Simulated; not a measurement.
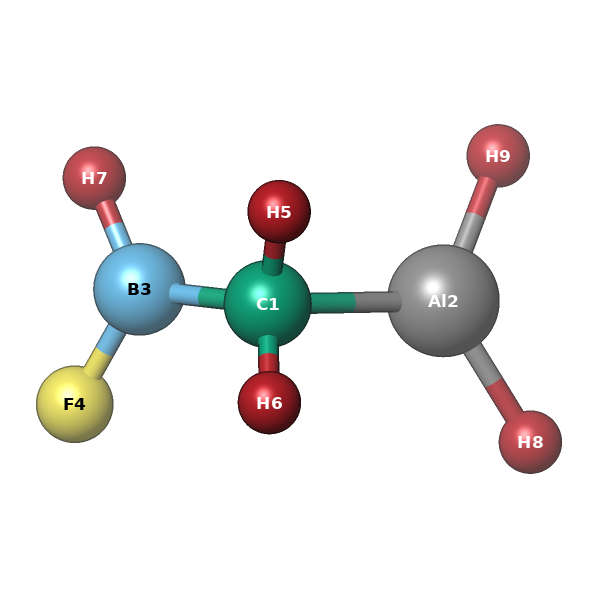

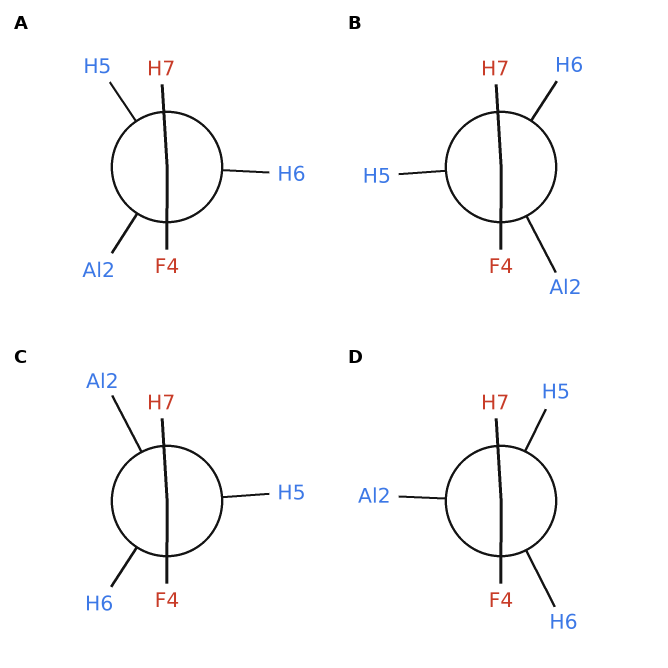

Depth is shown by fading: the farther an atom, the more it takes the colour of the background. Bonds that would overlap in a projection are set slightly apart. Computed geometry: PBE0-D4/def2-TZVP optimisation. No frequency run is at hand to confirm it as a minimum.

### Which Newman projection shows the view along B3–C1, with B3 in front?

D. The torsion angle F4–B3–C1–Al2 is 93°, about perpendicular.

Timing: a run of the PBE0-D4/def2-TZVP calculation behind this (9 atoms in its input) took 31 s of wall time on 2 threads of Intel Xeon 6975P-C. The host was shared, and the program was a development build.
